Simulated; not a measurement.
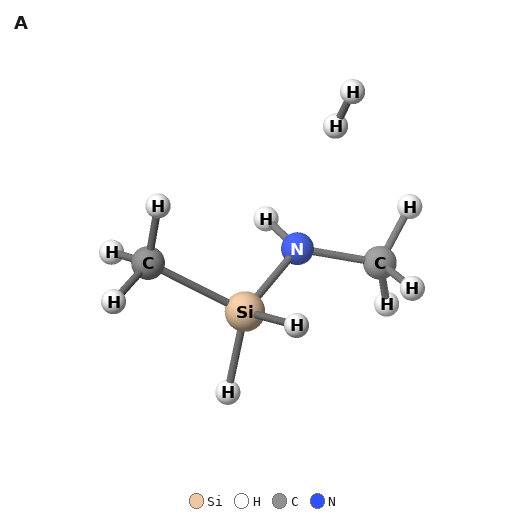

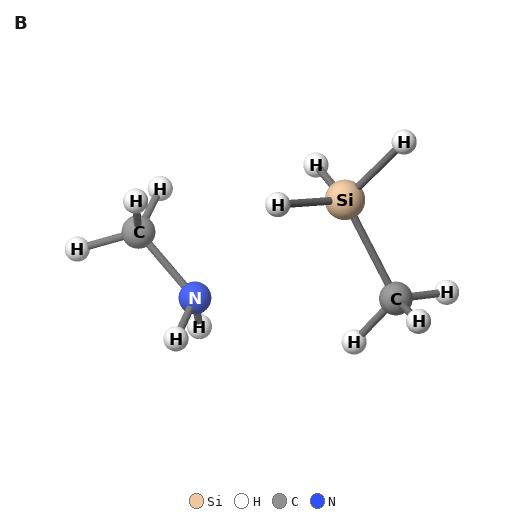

2 stationary structures of one formula. Geometries: PBE0-D4/def2-TZVP. Electronic energies: CCSD(T)/CBS (MP2 limit from def2-TZVPP and def2-QZVPP plus CCSD(T) − MP2), without zero-point energy. Each is one conformer, not always the lowest.

**Which is lowest in energy, and by how much?**

A is lowest (a minimum); B lies 5.0 kcal/mol above it (a minimum).

Give E(B) − E(A) in kcal/mol at these levels too: RHF-CCSD(T) (frozen core)/def2-SVP; PBE-D4/STO-3G; B3LYP-D4/def2-TZVPP; PBE-D4/def2-TZVPP; B3LYP-D4/6-31G; PBE0-D4/def2-SVP; SPW92 (LDA)/def2-SVP; PBE0-D4/def2-TZVPP.

```tsv
level	E(B) − E(A) (kcal/mol)
RHF-CCSD(T) (frozen core)/def2-SVP	+0.4
PBE-D4/STO-3G	+5.8
B3LYP-D4/def2-TZVPP	+4.7
PBE-D4/def2-TZVPP	+4.1
B3LYP-D4/6-31G	+0.5
PBE0-D4/def2-SVP	+1.4
SPW92 (LDA)/def2-SVP	+2.2
PBE0-D4/def2-TZVPP	+3.8
```

Cost: 16 of the runs behind this (inputs of 15 atoms) took 0.61 to 6.5 s of wall time each (median 2.5 s), on 8 threads of Intel Xeon at 2.5 GHz. The hosts were shared with other jobs. The program was a development build.
